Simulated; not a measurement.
# 8 CH4 in a periodic box: molecular dynamics, part 3 of 3

Purpose: to see how the packed molecules move, order and perhaps react. The start is relaxed first. Runs: 300 steps of 0.75 fs under a Langevin thermostat at 1000 K; 200 steps of 0.5 fs under a Langevin thermostat at 1000 K. The molecules were packed at random to 0.529 g/cm³.

DFT LDA, plane waves, PAW, scalar-relativistic, no spin polarisation.

### 10 What the atoms did

One step in 11; energies are changes from step 0; msd is the mean square displacement from the start, the centre of mass held:

```tsv
time (fs)	T (K)	potential energy change (meV/atom)	msd H (Å²)	msd C (Å²)
0.0	975	0.0	0.000	0.000
5.5	843	8.0	0.046	0.006
11.0	1105	-7.4	0.124	0.018
16.5	833	13.9	0.211	0.043
22.0	1145	-14.5	0.263	0.075
27.5	982	15.0	0.407	0.121
33.0	1245	-11.4	0.611	0.172
38.5	1139	11.5	0.822	0.244
44.0	1180	-2.6	1.001	0.328
49.5	1148	18.6	1.185	0.423
55.0	1311	2.2	1.427	0.501
60.5	1115	15.2	1.723	0.580
66.0	991	20.6	2.001	0.663
71.5	1035	2.9	2.149	0.761
77.0	907	16.0	2.305	0.828
82.5	1044	-6.9	2.466	0.857
88.0	893	1.1	2.686	0.859
93.5	956	-2.1	2.700	0.850
99.0	963	-10.4	2.779	0.827
100.0	1036	-15.9	2.791	0.821
```

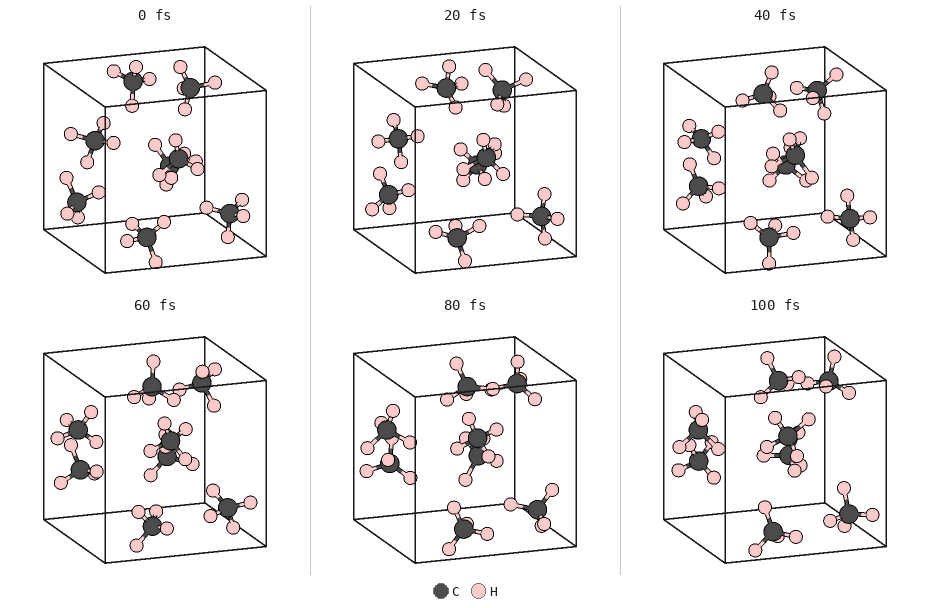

Six frames of the run, seen slightly off an axis. Each atom of the cell is drawn once. Atoms are followed across the cell's faces. Sticks are the contacts of the first frame, kept unless stretched by 40 %.

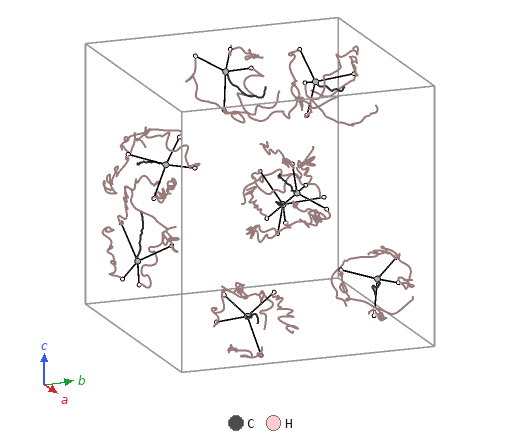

The track of every atom over the whole run, drawn from its starting place (pale balls).

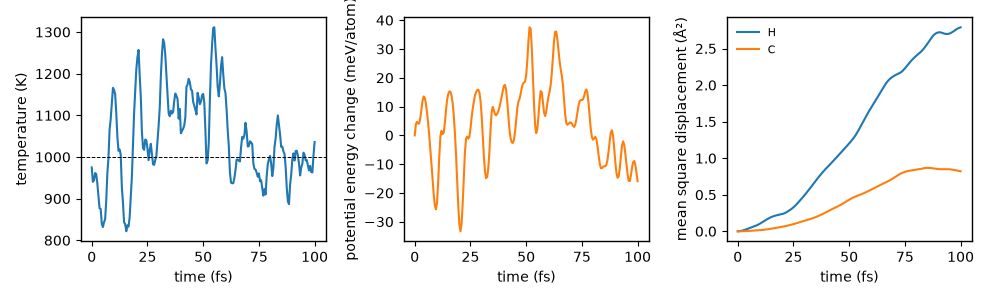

Traces against time; each panel has its own scale. The dashed line is the set temperature.

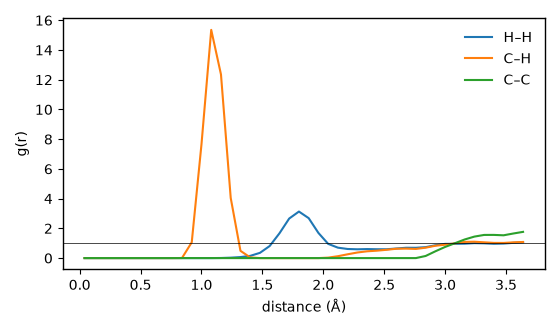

Pair distribution functions over the second half of the run, in bins of 0.08 Å, lightly smoothed, out to 3.7 Å.

First peaks of g(r) (not always the tallest), and, where a minimum follows, the mean number of second-named atoms round a first-named one up to the next minimum:

```tsv
pair	peak (Å)	height	minimum (Å)	neighbours
H–H	1.80	3.1	2.28	4.2
C–H	1.08	15.4	1.48	4.0
```

### 11 Snapshots as a file

Extended XYZ, with forces in eV/Å:

```xyz
40
Lattice="7.388 0.000 0.000 0.000 7.388 0.000 0.000 0.000 7.388" Properties=species:S:1:pos:R:3:forces:R:3 pbc="T T T" time_fs=50.0 T=1151 dE=0.8350
C     3.813    3.965    3.327    2.792    2.623   -0.846
H     3.393    3.376    2.587   -0.516   -1.562   -2.131
H     4.586    3.366    3.865   -0.832    0.485    0.240
H     2.917    4.338    3.781   -0.173    0.420    1.238
H     4.391    4.880    2.773   -1.332   -2.090    1.189
C     5.904    2.441    0.881   -5.418    1.672    0.510
H     6.608    3.281    0.944    0.515   -0.762    0.427
H     5.651    2.150   -0.172    0.611   -0.159    0.688
H     4.821    3.157    1.119    2.627   -1.614   -0.835
H     5.590    1.668    1.671    1.553    0.876   -0.980
C     2.699    3.542    6.134   -0.015    0.246    2.220
H     1.673    3.606    5.902   -1.101    1.176   -1.573
H     3.450    4.271    5.805   -0.347   -0.530   -0.531
H     2.796    2.466    6.069    1.159   -0.440   -0.174
H     2.519    3.788    7.186    0.607   -0.285    0.738
C     0.425    6.804    5.372    1.979   -0.176    2.115
H     1.259    6.290    5.943    0.034    0.507   -1.034
H    -0.251    6.004    5.423   -1.632   -1.107   -0.866
H     0.713    7.263    4.417   -0.165   -0.425    0.409
H     0.113    7.478    6.165   -0.396    0.844   -0.161
C     7.070    3.024    4.832   -1.243    3.612   -0.231
H     7.697    2.742    5.635    0.175   -0.793    1.402
H     6.298    3.939    5.200    1.627   -2.742   -0.936
H     6.669    2.163    4.304   -0.495   -0.008   -0.082
H     7.821    3.573    4.219   -0.519   -0.288   -0.355
C     1.257    0.960    2.168   -1.397    2.353   -2.055
H     0.830    0.701    3.093   -1.232   -0.004    1.161
H     0.565    1.705    1.502    1.544   -1.643    1.728
H     1.377    0.049    1.636    0.423   -1.026   -0.844
H     2.191    1.408    2.451    0.906    0.438   -0.236
C     5.373    6.212    1.153   -0.289    0.681    0.106
H     4.504    6.536    1.753    0.213   -1.202    0.572
H     5.881    5.266    1.076   -0.979   -1.210    0.543
H     6.201    6.782    1.510    0.736    1.447   -0.129
H     5.000    6.466    0.183    0.405    0.546   -1.246
C     3.890   -0.059    4.913    0.424    0.236    4.030
H     4.209   -1.016    4.489    0.540   -0.644    1.334
H     3.934    0.442    4.032   -0.313    2.707   -2.585
H     4.357    0.577    5.824    0.300   -1.730   -2.151
H     2.903   -0.078    5.357   -0.771   -0.407   -0.673
40
Lattice="7.388 0.000 0.000 0.000 7.388 0.000 0.000 0.000 7.388" Properties=species:S:1:pos:R:3:forces:R:3 pbc="T T T" time_fs=100.0 T=1036 dE=-0.6373
C     3.802    4.090    3.323    1.098   -2.726    0.189
H     4.866    3.944    2.931   -1.272   -0.532    0.204
H     3.947    4.464    4.333   -0.454   -0.088    0.205
H     3.029    3.223    3.193    1.740    0.774    0.615
H     3.379    4.780    2.692   -1.017    2.443   -1.504
C     6.010    2.522    0.665   -1.019   -0.548   -1.041
H     6.798    3.264    0.565    0.671   -0.247    0.466
H     6.152    1.650   -0.046    0.100    0.561    1.261
H     5.183    3.050    0.195   -0.620    0.200   -0.259
H     5.638    2.288    1.673    0.571   -0.149   -0.096
C     2.900    3.955    6.418   -0.270    0.698    0.724
H     2.133    4.651    6.013    0.457   -0.408   -0.400
H     3.789    4.540    6.750   -0.182   -0.337   -0.505
H     3.120    3.056    5.833    0.082    0.318   -0.324
H     2.446    3.613    7.337   -0.266   -0.355    0.728
C     0.533    7.163    5.460    1.123   -1.375    0.858
H     0.365    7.478    6.471   -0.328    0.329    1.026
H     1.557    6.640    5.545   -1.715    0.285   -0.577
H     0.605    8.055    4.864   -0.044    0.164   -0.126
H    -0.322    6.514    5.197    0.517    0.045   -0.245
C     6.827    2.891    5.083    0.345    0.021    2.105
H     7.019    2.230    6.020    0.352    1.014   -1.687
H     6.548    3.949    5.661    0.063   -2.467   -2.147
H     6.126    2.193    4.495   -0.004    1.704    0.695
H     7.764    2.949    4.442   -0.760    0.372    1.024
C     0.726    1.124    2.557   -2.234    0.266    3.021
H     0.057    1.975    3.132    1.770   -1.852   -1.855
H     1.538    1.511    1.990    0.559    0.609   -0.924
H    -0.013    0.480    2.015    0.763    0.426    0.119
H     1.156    0.533    3.432   -0.262    0.456   -1.475
C     5.589    6.152    0.972   -0.304   -2.443    1.621
H     6.075    5.112    0.902   -0.273    1.575   -0.390
H     6.264    6.978    1.031    0.763    0.547   -0.548
H     5.205    6.075    2.033   -0.326    0.245   -0.883
H     4.793    6.258    0.225    0.012    0.111    0.161
C     3.915   -0.109    4.900    1.912    0.932   -3.208
H     3.763   -0.915    4.179   -0.129   -0.744    0.562
H     4.478    0.588    4.132   -1.740    0.040    1.456
H     4.714   -0.241    5.573    1.134   -0.979    1.139
H     3.031    0.111    5.442   -0.810    1.114    0.006
```

Reading of run 2. Against a set 1000 K the second half averages 1029 K with a spread of 93 K (in equilibrium 40 atoms would scatter by about 129 K, over a far longer run). Over the second half H atoms stand 1.5 Å (root mean square) from where they began, and the farthest move is 2.9 Å.

### 12 Summary of results

This closing draws on all 3 parts.

| quantity | value |
| --- | --- |
| relaxation of the start | 6 moves, 1.471 eV lower |
| run 1: length | 300 steps of 0.75 fs |
| run 1: temperature, first and last step | 975 and 875 K |
| run 1: temperature, second half | mean 1033 K, from 728 to 1319 K |
| run 1: potential energy, second half | +88 meV/atom from this run's first step |
| run 1: mean square displacement, second half | H 3.3, C 1.0 Å² |
| run 2: length | 200 steps of 0.5 fs |
| run 2: temperature, first and last step | 975 and 1036 K |
| run 2: temperature, second half | mean 1029 K, from 887 to 1311 K |
| run 2: potential energy, second half | +5 meV/atom from this run's first step |
| run 2: mean square displacement, second half | H 2.2, C 0.730 Å² |

Mean temperatures of the second halves: 1033 K, 1029 K. In the last run: over the second half H atoms stand 1.5 Å (root mean square) from where they began, and the farthest move is 2.9 Å. A run of 100 fs with 40 atoms shows the motion but fixes no equilibrium value. The nuclei move classically, without zero-point motion, which matters most for hydrogen. The settings are cheap ones for dynamics (low accuracy level or one k-point).

Wall time of the runs with 40 atoms in the input: LDA relaxation, 9.1 s; LDA dynamics run (2 runs), 89 s to 4 min each. They ran on one thread of Intel Xeon Platinum 8488C (Sapphire Rapids). Launch command: `dft run input.yaml --threads 1 --pin off --max-ram 3072MiB --backend cpu --events-out ev --progress --plain --runs-dir out`. Each time covers all that its run computed. The hosts were shared, so the times are rough. The program was a development build.
